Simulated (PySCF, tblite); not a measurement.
# C2H4CaO4, a cluster of ions: infrared bands, interaction energy, NMR shifts and electronic excitations, part 3 of 3

tblite 0.8.0 and PySCF 2.14.0. Atoms count from 0, parts from 1. The steps go on from the part before.

## Step 7: TDDFT and polarisability: CAM-B3LYP/def2-SVPD

The job: settings as JSON, then the geometry in Å.

```
{"job": {"kind": "uv", "xc": "CAM-B3LYP", "basis": "def2-SVPD", "nstates": 6, "ntriplets": 2, "ip": false}, "charge": 0, "multiplicity": 1, "parts": [{"atoms": "0-2", "charge": 1, "multiplicity": 1}, {"atoms": "3-10", "charge": -1, "multiplicity": 1}]}
Ca    -0.805858    -1.249674     0.380016
O      0.704091    -0.204810    -0.383325
H      1.431941     0.264039    -0.789917
O     -2.607724    -2.569337     0.201746
C     -2.545686    -3.262587     1.249587
O     -3.196300    -4.149005     1.720527
O     -1.356412    -2.798210     2.011283
C     -1.061674    -3.431948     3.238807
H     -0.063450    -3.893864     3.191283
H     -1.817843    -4.207521     3.424542
H     -1.082734    -2.693783     4.055528
```

With the program's defaults for keys left out, this is: TDDFT CAM-B3LYP/def2-SVPD, vertical, gas phase, core orbitals frozen in the response.

Output:

```text
coarse grid: 11424 points
cycle   1  E = -1056.3622354433  dE =  1.012e+00  |g| = 1.396e+00  |ddm| = 5.224e+00
cycle   2  E = -1055.8787890003  dE =  4.834e-01  |g| = 2.146e+00  |ddm| = 3.790e+00
cycle   3  E = -1056.7338820341  dE = -8.551e-01  |g| = 2.291e-01  |ddm| = 2.436e+00
cycle   4  E = -1056.7425968751  dE = -8.715e-03  |g| = 9.168e-02  |ddm| = 3.630e-01
cycle   5  E = -1056.7440806292  dE = -1.484e-03  |g| = 1.308e-02  |ddm| = 1.090e-01
cycle   6  E = -1056.7441065280  dE = -2.590e-05  |g| = 8.513e-03  |ddm| = 3.257e-02
cycle   7  E = -1056.7441195790  dE = -1.305e-05  |g| = 2.116e-03  |ddm| = 9.985e-03
cycle   8  E = -1056.7441208038  dE = -1.225e-06  |g| = 4.111e-04  |ddm| = 3.656e-03
final grid: 101816 points
cycle   9  E = -1056.8212924354  dE = -3.000e-05  |g| = 3.192e-03  |ddm| = 6.103e-02
cycle  10  E = -1056.8212918415  dE =  5.939e-07  |g| = 3.872e-03  |ddm| = 9.942e-03
cycle  11  E = -1056.8212944297  dE = -2.588e-06  |g| = 3.861e-04  |ddm| = 3.494e-03
cycle  12  E = -1056.8212944533  dE = -2.367e-08  |g| = 2.346e-04  |ddm| = 6.594e-04
cycle  13  E = -1056.8212944643  dE = -1.094e-08  |g| = 6.001e-05  |ddm| = 3.860e-04
cycle  14  E = -1056.8212944650  dE = -7.076e-10  |g| = 1.184e-05  |ddm| = 7.928e-05
converged SCF energy = -1056.8212944650

Static polarisability (au): isotropic 61.771, principal 46.646 62.184 76.482

Singlet excitations
state   eV       nm        f      main configurations
  1   5.3939    229.9   0.03384   H->L 0.87
  2   5.4173    228.9   0.04233   H-1->L 0.92
  3   6.3013    196.8   0.00045   H-2->L 0.72, H-4->L 0.14
  4   6.4669    191.7   0.00407   H-3->L 0.78, H-5->L 0.12
  5   6.8699    180.5   0.01303   H-4->L 0.72, H-2->L 0.12
  6   6.8904    179.9   0.00143   H-5->L 0.72, H-3->L 0.11

Triplet excitations (Tamm-Dancoff, eV): 5.2823 5.2948

== part 1 alone, relaxed ==
coarse grid: 4136 points
cycle   1  E = -752.9314541247  dE =  2.723e-01  |g| = 8.946e-01  |ddm| = 2.349e+00
cycle   2  E = -752.4474998405  dE =  4.840e-01  |g| = 1.783e+00  |ddm| = 1.907e+00
cycle   3  E = -753.1015211672  dE = -6.540e-01  |g| = 6.435e-02  |ddm| = 1.316e+00
cycle   4  E = -753.1028026851  dE = -1.282e-03  |g| = 2.047e-02  |ddm| = 1.214e-01
cycle   5  E = -753.1028932647  dE = -9.058e-05  |g| = 3.562e-03  |ddm| = 4.851e-02
cycle   6  E = -753.1028971359  dE = -3.871e-06  |g| = 7.827e-04  |ddm| = 1.427e-02
final grid: 29656 points
cycle   7  E = -753.1104151166  dE = -5.545e-06  |g| = 6.467e-04  |ddm| = 8.834e-03
cycle   8  E = -753.1104151752  dE = -5.857e-08  |g| = 6.169e-04  |ddm| = 9.875e-04
cycle   9  E = -753.1104152417  dE = -6.652e-08  |g| = 2.064e-04  |ddm| = 5.376e-04
cycle  10  E = -753.1104152508  dE = -9.058e-09  |g| = 4.371e-05  |ddm| = 1.737e-04
cycle  11  E = -753.1104152514  dE = -6.575e-10  |g| = 5.486e-06  |ddm| = 6.369e-05
converged SCF energy = -753.1104152514

Static polarisability (au): isotropic 17.821, principal 13.989 13.990 25.483

Singlet excitations
state   eV       nm        f      main configurations
  1   4.9983    248.1   0.01339   H-1->L 0.47, H->L 0.46
  2   4.9987    248.0   0.01338   H->L 0.47, H-1->L 0.46
  3   6.4390    192.6   0.00000   H->L+5 0.37, H-1->L+4 0.36, H->L+4 0.13
  4   6.4393    192.5   0.00000   H-1->L+5 0.37, H->L+4 0.36, H->L+5 0.13
  5   6.5372    189.7   0.00801   H->L+5 0.30, H-1->L+4 0.30, H-1->L+5 0.19
  6   6.5375    189.7   0.00802   H->L+4 0.30, H-1->L+5 0.30, H-1->L+4 0.19

Triplet excitations (Tamm-Dancoff, eV): 4.9288 4.9292

== part 2 alone, relaxed ==
coarse grid: 7296 points
cycle   1  E = -303.1233860235  dE =  7.615e-01  |g| = 1.143e+00  |ddm| = 3.529e+00
cycle   2  E = -302.9553223038  dE =  1.681e-01  |g| = 1.547e+00  |ddm| = 2.499e+00
cycle   3  E = -303.3751708152  dE = -4.198e-01  |g| = 9.007e-02  |ddm| = 1.555e+00
cycle   4  E = -303.3759799620  dE = -8.091e-04  |g| = 6.799e-02  |ddm| = 1.179e-01
cycle   5  E = -303.3768065539  dE = -8.266e-04  |g| = 6.902e-03  |ddm| = 5.972e-02
cycle   6  E = -303.3768166710  dE = -1.012e-05  |g| = 4.054e-03  |ddm| = 1.601e-02
cycle   7  E = -303.3768198802  dE = -3.209e-06  |g| = 1.573e-03  |ddm| = 5.691e-03
final grid: 72160 points
cycle   8  E = -303.4458429573  dE = -1.680e-05  |g| = 3.063e-03  |ddm| = 3.860e-02
cycle   9  E = -303.4458415682  dE =  1.389e-06  |g| = 4.218e-03  |ddm| = 6.743e-03
cycle  10  E = -303.4458447430  dE = -3.175e-06  |g| = 4.920e-04  |ddm| = 3.327e-03
cycle  11  E = -303.4458447843  dE = -4.132e-08  |g| = 2.005e-04  |ddm| = 5.811e-04
cycle  12  E = -303.4458447922  dE = -7.884e-09  |g| = 5.041e-05  |ddm| = 2.728e-04
cycle  13  E = -303.4458447928  dE = -5.656e-10  |g| = 8.817e-06  |ddm| = 6.814e-05
converged SCF energy = -303.4458447928

Static polarisability (au): isotropic 45.491, principal 35.050 45.203 56.220

Singlet excitations
state   eV       nm        f      main configurations
  1   5.7492    215.7   0.01035   H->L 0.71, H->L+1 0.25
  2   6.2271    199.1   0.00152   H-1->L 0.70, H-1->L+1 0.25
  3   6.4509    192.2   0.02707   H-3->L 0.32, H->L+1 0.27, H-2->L 0.26
  4   6.5021    190.7   0.02548   H-3->L 0.53, H->L+1 0.29, H->L 0.09
  5   6.7307    184.2   0.00828   H-2->L 0.52, H->L+1 0.14, H->L 0.10
  6   6.9146    179.3   0.00002   H->L+9 0.43, H->L+5 0.40

Triplet excitations (Tamm-Dancoff, eV): 5.6649 6.1552
```

It took 26 s on 1 thread of AMD EPYC 9R45, shared host; peak memory 0.9 GiB.

Frontier orbitals and where they lie:

| orbital | eV | atoms |
| --- | --- | --- |
| HOMO−3 | -9.99 | O3 46 %, O5 37 %, C4 12 % |
| HOMO−2 | -9.67 | O5 55 %, O3 18 %, O1 9 % |
| HOMO−1 | -9.40 | O1 84 %, H2 8 %, Ca0 7 % |
| HOMO | -9.36 | O1 76 %, H2 7 %, O5 6 % |
| LUMO | -0.79 | Ca0 79 %, O1 6 %, O6 6 % |
| LUMO+1 | 0.46 | Ca0 84 %, O1 4 %, O6 4 % |
| LUMO+2 | 0.56 | Ca0 80 %, O1 5 % |

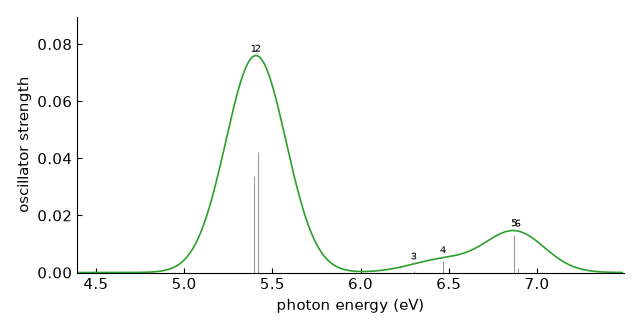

Absorption spectrum from the 6 singlet states computed; above the last one it falls off for lack of states. Lines are broadened to a width of 0.40 eV (Gaussian).

Ground-state properties from the same run:

| property | computed |
| --- | --- |
| dipole moment (D) | 4.32 |
| polarisability (Å³) | 9.15 |
| HOMO–LUMO gap (eV) | 8.57 |
| −ε(HOMO) (eV) | 9.36 |

Against the parts alone, each relaxed by itself:

| part | S1 alone (eV) | f | α alone (Å³) |
| --- | --- | --- | --- |
| 1 | 5.00 | 0.013 | 2.64 |
| 2 | 5.75 | 0.010 | 6.74 |

## Step 8: Nuclear shieldings: BP86/aug-pcSseg-1

The job, as its differences from that of step 7:

```diff
@@ -1,2 +1,2 @@
-{"job": {"kind": "uv", "xc": "CAM-B3LYP", "basis": "def2-SVPD", "nstates": 6, "ntriplets": 2, "ip": false}, "charge": 0, "multiplicity": 1, "parts": [{"atoms": "0-2", "charge": 1, "multiplicity": 1}, {"atoms": "3-10", "charge": -1, "multiplicity": 1}]}
+{"job": {"kind": "nmr", "xc": "BP86", "basis": "aug-pcSseg-1", "pop": false, "scf": {"conv": 1e-07}}, "charge": 0, "multiplicity": 1, "parts": [{"atoms": "0-2", "charge": 1, "multiplicity": 1}, {"atoms": "3-10", "charge": -1, "multiplicity": 1}]}
 Ca    -0.805858    -1.249674     0.380016
```

Method: GIAO BP86/aug-pcSseg-1 NMR shielding, non-relativistic, gas phase.

Output:

```text
final grid: 101816 points
cycle   1  E = -1056.7957088286  dE =  1.031e+00  |g| = 1.612e+00  |ddm| = 4.625e+00
cycle   2  E = -1052.1003906303  dE =  4.695e+00  |g| = 4.168e+00  |ddm| = 4.938e+00
cycle   3  E = -1057.0765177926  dE = -4.976e+00  |g| = 9.398e-01  |ddm| = 4.752e+00
cycle   4  E = -1057.2461747826  dE = -1.697e-01  |g| = 3.297e-01  |ddm| = 1.220e+00
cycle   5  E = -1057.2550526059  dE = -8.878e-03  |g| = 2.495e-01  |ddm| = 5.788e-01
cycle   6  E = -1057.2641579006  dE = -9.105e-03  |g| = 1.123e-01  |ddm| = 3.049e-01
cycle   7  E = -1057.2663898526  dE = -2.232e-03  |g| = 2.891e-02  |ddm| = 1.231e-01
cycle   8  E = -1057.2665418795  dE = -1.520e-04  |g| = 8.254e-03  |ddm| = 3.021e-02
cycle   9  E = -1057.2665521850  dE = -1.031e-05  |g| = 3.355e-03  |ddm| = 7.778e-03
cycle  10  E = -1057.2665532925  dE = -1.108e-06  |g| = 2.082e-03  |ddm| = 3.885e-03
cycle  11  E = -1057.2665541805  dE = -8.880e-07  |g| = 4.826e-04  |ddm| = 2.283e-03
cycle  12  E = -1057.2665542311  dE = -5.058e-08  |g| = 1.362e-04  |ddm| = 6.191e-04
converged SCF energy = -1057.2665542311

GIAO shielding tensors (ppm)
atom      isotropic    diamagn.    paramagn.     s11        s22        s33       span
  0 Ca    1072.002    1417.838    -345.836    935.036    953.302   1327.669    392.634
  1 O      205.239     420.014    -214.776    100.447    108.355    406.915    306.469
  2 H       32.172      35.535      -3.363     24.168     24.456     47.892     23.723
  3 O       78.532     392.063    -313.531      9.300     48.330    177.965    168.665
  4 C       28.316     234.859    -206.543    -71.959     24.051    132.857    204.815
  5 O       61.269     389.668    -328.399    -72.983    -19.125    275.916    348.899
  6 O      165.989     424.416    -258.427     57.540    182.594    257.834    200.294
  7 C      128.606     254.790    -126.185     92.965    113.054    179.798     86.833
  8 H       28.006      29.090      -1.083     23.891     26.382     33.747      9.856
  9 H       25.914      21.378       4.536     22.859     26.217     28.668      5.809
 10 H       28.084      30.031      -1.947     23.925     26.382     33.943     10.017

== part 1 alone, relaxed ==
final grid: 29656 points
cycle   1  E = -753.0235555229  dE =  3.500e-01  |g| = 1.077e+00  |ddm| = 2.934e+00
cycle   2  E = -747.5094498701  dE =  5.514e+00  |g| = 3.859e+00  |ddm| = 4.556e+00
cycle   3  E = -753.2121362973  dE = -5.703e+00  |g| = 3.291e-01  |ddm| = 4.501e+00
cycle   4  E = -753.2382793077  dE = -2.614e-02  |g| = 1.761e-01  |ddm| = 5.245e-01
cycle   5  E = -753.2456681491  dE = -7.389e-03  |g| = 3.363e-02  |ddm| = 1.765e-01
cycle   6  E = -753.2459133735  dE = -2.452e-04  |g| = 9.195e-03  |ddm| = 2.576e-02
cycle   7  E = -753.2459270733  dE = -1.370e-05  |g| = 1.685e-03  |ddm| = 6.715e-03
cycle   8  E = -753.2459274271  dE = -3.538e-07  |g| = 7.035e-04  |ddm| = 1.199e-03
cycle   9  E = -753.2459275386  dE = -1.116e-07  |g| = 5.438e-05  |ddm| = 3.665e-04
cycle  10  E = -753.2459275393  dE = -7.047e-10  |g| = 7.368e-06  |ddm| = 5.696e-05
converged SCF energy = -753.2459275393

GIAO shielding tensors (ppm)
atom      isotropic    diamagn.    paramagn.     s11        s22        s33       span
  0 Ca    1214.072    1415.807    -201.735   1110.111   1110.118   1421.988    311.877
  1 O       76.360     403.791    -327.432    -93.754    -93.682    416.515    510.269
  2 H       30.268      29.311       0.957     22.409     22.411     45.984     23.576

== part 2 alone, relaxed ==
final grid: 72160 points
cycle   1  E = -303.4609197091  dE =  7.919e-01  |g| = 1.283e+00  |ddm| = 2.961e+00
cycle   2  E = -296.5591795445  dE =  6.902e+00  |g| = 4.030e+00  |ddm| = 2.203e+02
cycle   3  E = -303.4565652284  dE = -6.897e+00  |g| = 1.123e+00  |ddm| = 2.203e+02
cycle   4  E = -303.7371450642  dE = -2.806e-01  |g| = 3.558e-01  |ddm| = 1.030e+00
cycle   5  E = -303.7389880760  dE = -1.843e-03  |g| = 3.914e-01  |ddm| = 6.261e-01
cycle   6  E = -303.7669779873  dE = -2.799e-02  |g| = 4.595e-02  |ddm| = 2.902e-01
cycle   7  E = -303.7672684851  dE = -2.905e-04  |g| = 2.767e-02  |ddm| = 5.763e-02
cycle   8  E = -303.7673691586  dE = -1.007e-04  |g| = 1.599e-02  |ddm| = 2.920e-02
cycle   9  E = -303.7674147805  dE = -4.562e-05  |g| = 3.216e-03  |ddm| = 1.230e-02
cycle  10  E = -303.7674171751  dE = -2.395e-06  |g| = 8.125e-04  |ddm| = 3.370e-03
cycle  11  E = -303.7674173146  dE = -1.396e-07  |g| = 1.377e-04  |ddm| = 1.336e-03
cycle  12  E = -303.7674173170  dE = -2.340e-09  |g| = 9.116e-05  |ddm| = 2.623e-04
converged SCF energy = -303.7674173170

GIAO shielding tensors (ppm)
atom      isotropic    diamagn.    paramagn.     s11        s22        s33       span
  0 O       97.104     395.180    -298.076    -20.735     75.279    236.767    257.502
  1 C       23.959     230.854    -206.895    -68.781     28.832    111.825    180.606
  2 O      115.135     404.243    -289.108    -15.052     59.414    301.042    316.094
  3 O      182.402     405.518    -223.117     47.637    178.195    321.373    273.736
  4 C      127.767     254.860    -127.093     95.450    109.645    178.206     82.756
  5 H       28.141      28.866      -0.725     23.782     26.281     34.359     10.577
  6 H       25.655      27.183      -1.528     23.431     25.755     27.779      4.349
  7 H       28.105      28.682      -0.576     23.865     26.691     33.760      9.895
```

Wall time 38 s (1 thread of AMD EPYC 9R45, shared host); peak memory 0.72 GiB.

In short: σ C4 28.3, C7 128.6, Ca0 1072, O5 61.3, H9 25.91, H8 28.01 ppm.

## Step 9: Shielding tensors: WP04/cc-pVDZ

The job: settings as JSON, then the geometry in Å.

```
{"job": {"kind": "nmr", "xc": "WP04", "basis": "cc-pVDZ", "pop": false, "scf": {"max_cycle": 69}, "iso": false}, "charge": 0, "multiplicity": 1, "parts": [{"atoms": "0-2", "charge": 1, "multiplicity": 1}, {"atoms": "3-10", "charge": -1, "multiplicity": 1}]}
Ca    -0.805858    -1.249674     0.380016
O      0.704091    -0.204810    -0.383325
H      1.431941     0.264039    -0.789917
O     -2.067164    -2.173438     0.255227
C     -2.005126    -2.866688     1.303068
O     -2.655740    -3.753106     1.774008
O     -0.815852    -2.402311     2.064764
C     -0.521114    -3.036049     3.292288
H      0.477110    -3.497965     3.244764
H     -1.277283    -3.811622     3.478023
H     -0.542174    -2.297884     4.109009
```

Method: GIAO WP04/cc-pVDZ NMR shielding, non-relativistic, gas phase.

Output:

```text
final grid: 101816 points
cycle   1  E = -1069.2931674303  dE =  1.817e+00  |g| = 1.899e+00  |ddm| = 7.322e+00
cycle   2  E = -1063.0269475792  dE =  6.266e+00  |g| = 3.879e+00  |ddm| = 8.379e+00
cycle   3  E = -1066.4867250636  dE = -3.460e+00  |g| = 2.771e+00  |ddm| = 7.803e+00
cycle   4  E = -1069.8256645112  dE = -3.339e+00  |g| = 7.871e-01  |ddm| = 4.042e+00
cycle   5  E = -1069.8106856162  dE =  1.498e-02  |g| = 8.641e-01  |ddm| = 1.565e+00
cycle   6  E = -1069.9525888815  dE = -1.419e-01  |g| = 1.982e-01  |ddm| = 8.936e-01
cycle   7  E = -1069.9578440355  dE = -5.255e-03  |g| = 1.818e-01  |ddm| = 4.264e-01
cycle   8  E = -1069.9652205980  dE = -7.377e-03  |g| = 3.898e-02  |ddm| = 2.770e-01
cycle   9  E = -1069.9655016471  dE = -2.810e-04  |g| = 1.195e-02  |ddm| = 5.956e-02
cycle  10  E = -1069.9655102721  dE = -8.625e-06  |g| = 1.015e-02  |ddm| = 2.522e-02
cycle  11  E = -1069.9655295056  dE = -1.923e-05  |g| = 7.714e-04  |ddm| = 1.273e-02
cycle  12  E = -1069.9655296506  dE = -1.450e-07  |g| = 1.365e-04  |ddm| = 1.644e-03
cycle  13  E = -1069.9655296534  dE = -2.753e-09  |g| = 7.677e-05  |ddm| = 3.314e-04
cycle  14  E = -1069.9655296548  dE = -1.402e-09  |g| = 7.997e-06  |ddm| = 1.443e-04
cycle  15  E = -1069.9655296548  dE = -9.322e-12  |g| = 2.959e-06  |ddm| = 1.738e-05
converged SCF energy = -1069.9655296548

GIAO shielding tensors (ppm)
atom      isotropic    diamagn.    paramagn.     s11        s22        s33       span
  0 Ca    1000.127    1430.599    -430.473    790.460    900.393   1309.528    519.067
  1 O      259.317     389.959    -130.642    176.769    198.739    402.443    225.674
  2 H       33.384      32.853       0.531     25.830     26.460     47.861     22.032
  3 O       17.624     400.046    -382.422   -172.081     85.053    139.900    311.981
  4 C       48.626     255.574    -206.948    -49.913     63.856    131.935    181.848
  5 O       35.055     395.450    -360.394   -124.924    -75.229    305.319    430.243
  6 O      173.492     409.684    -236.191     48.882    232.128    239.466    190.584
  7 C      138.302     237.849     -99.547    103.947    126.886    184.073     80.126
  8 H       28.237      28.129       0.108     24.341     26.656     33.714      9.373
  9 H       26.504      25.300       1.204     22.776     26.617     30.119      7.343
 10 H       28.315      28.568      -0.253     24.376     26.703     33.865      9.489
```

It took 11 s on 1 thread of AMD EPYC 9R45, shared host; peak memory 0.65 GiB.

The run ended normally, but its values are not to be used: the contact was pushed to 0.7 of its length.

## Step 10: Run by run: NMR shifts

Isotropic shieldings (ppm) of some atoms, chosen among heavy atoms and hydrogens apart, with basis size and wall time:

| run | C7 | H9 | H2 | Ca0 | O3 | O6 | O1 | functions | time |
| --- | --- | --- | --- | --- | --- | --- | --- | --- | --- |
| PBE0/pcSseg-1 | 134.5 | 26.25 | 31.77 | 1117 | 95.2 | 191.0 | 235.3 | 160 | 16 s |
| BP86/aug-pcSseg-1 | 128.6 | 25.91 | 32.17 | 1072 | 78.5 | 166.0 | 205.2 | 239 | 38 s |

## Step 11: What came out

The summary covers parts 1 to 3.

| quantity | value |
| --- | --- |
| binding energy (GFN2-xTB) | -201.6 kcal/mol (rough: tight binding is poor for bare ions) |
| strongest single infrared mode (GFN2-xTB) | 1868 cm⁻¹ |
| point group | C1 |
| rotational constants (main isotopes) | 4.35, 1.12, 0.90 GHz |
| interaction energy, counterpoise (PBE0-D3(BJ)/def2-SVPD) | -168.3 kcal/mol |
| superposition error | 1.87 kcal/mol |
| binding energy (with deformation) | -163.4 kcal/mol |
| ΔG of binding, 298 K, 1 atm (xTB thermal terms) | -150.9 kcal/mol |
| 13C shifts against TMS (PBE0/pcSseg-1) | 151.6, 49.9 ppm |
| 1H shifts against TMS (PBE0/pcSseg-1) | 5.02, 3.12, 3.04, -0.50 ppm |
| 17O shifts against H2O (PBE0/pcSseg-1) | 273.1, 239.3, 143.6, 99.2 ppm |
| shieldings of Ca (PBE0/pcSseg-1) | Ca0 1117.1 ppm |
| largest proton shift on binding | H2, -1.88 ppm |
| lowest singlet (CAM-B3LYP/def2-SVPD) | 5.39 eV (230 nm), f = 0.034 |
| brightest single state of those computed | state 2, 5.42 eV, f = 0.042 |
| lowest triplet | 5.28 eV |
| range of the shielding of Ca0 | 1072 to 1117 ppm |
| runs | 8, of which 0 failed and 1 ended on unsound input |

**Reading.** On relaxing, metal atoms bound new neighbours (Ca0–O3, Ca0–O6). At its xTB geometry the search ends with the contact Ca0···O3 (bond, 2.02 Å); 4 starts can't prove it the lowest minimum. Further contacts there: Ca0···O6 (bond, 2.06 Å). A later relaxation moves these distances. No mode is imaginary at GFN2-xTB; the softest lies at 54 cm⁻¹. The optimisation took 23 steps and gained 1.185 eV; among the close pairs (by a distance rule), Ca0–C4 changed most, from 2.440 to 2.799 Å. No frequency check was run at this level, so the end point may be a saddle. The attractive terms split as electrostatic 80 %, orbital 19 %, dispersion 1 %, against 53.91 kcal/mol of Pauli repulsion. With harmonic xTB thermal terms the free energy of binding in the gas phase is about -150.9 kcal/mol; soft modes make that rough. At PBE0/pcSseg-1: The largest span, 369 ppm, is at O5, where the paramagnetic term is -333 ppm. On binding (GIAO PBE0/pcSseg-1 NMR shielding, non-relativistic, gas phase), H2 moves most among the protons, 1.88 ppm upfield. The lowest singlet, at 5.39 eV, is HOMO→LUMO 0.87 and is weak; of the 6 states computed, the strongest absorption comes from states 1 to 2 together at 5.42 eV. The lowest triplet lies 0.11 eV below the lowest singlet (triplets in Tamm-Dancoff, singlets in full TDDFT). In ppm, Ca0 moves most: its shielding spreads over 45 ppm, from 1072 (BP86/aug-pcSseg-1) to 1117 (PBE0/pcSseg-1).
